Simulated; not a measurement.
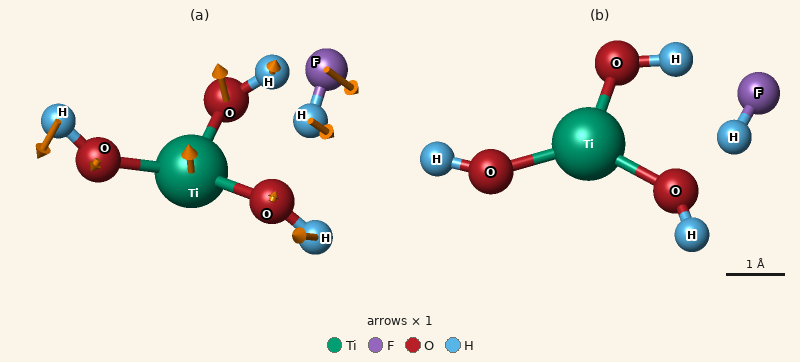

The structure of TiH4O3F (multiplicity 2) before (left) and after (right) a relaxation, at one scale. The orange arrows give the displacements, at their true length.

A ball-and-stick model, seen at a tilt.

The run was meant to prepare an end point of a later path (reaction) calculation, from a guessed geometry; whether the relaxed structure still is that end point isn't judged here.

Method: UKS LDA/def2-SVP. (collinear spin; force threshold 0.03 eV/Å; at most 50 steps)

What changed between the two?

Answer. The F atom moves most after the best rigid fit: 1.04 Å. By element the largest moves are F 1.04 Å, H 0.88 Å, O 0.86 Å, Ti 0.63 Å. Some distances before and after: F–Ti 3.031 → 3.092 Å, H–O 1.545 → 1.486 Å, H–Ti 2.474 → 2.524 Å, F–H 0.963 → 0.996 Å. Among the angles between lasting bonds that change: Ti–O–H 131.3° → 141.5°, O–Ti–O 118.8° → 128.1°, O–Ti–O 118.7° → 123.7°. The energy falls by 6.67 kcal/mol in 13 accepted moves (14 points after the start). The largest force component goes from 0.8 to 0.0091 eV/Å. The line search rejected the trial step at point 6 of the run, counted from 0. The run took 20 s on 4 threads of Arm Neoverse V1 (shared host), peak memory 0.2 GiB.
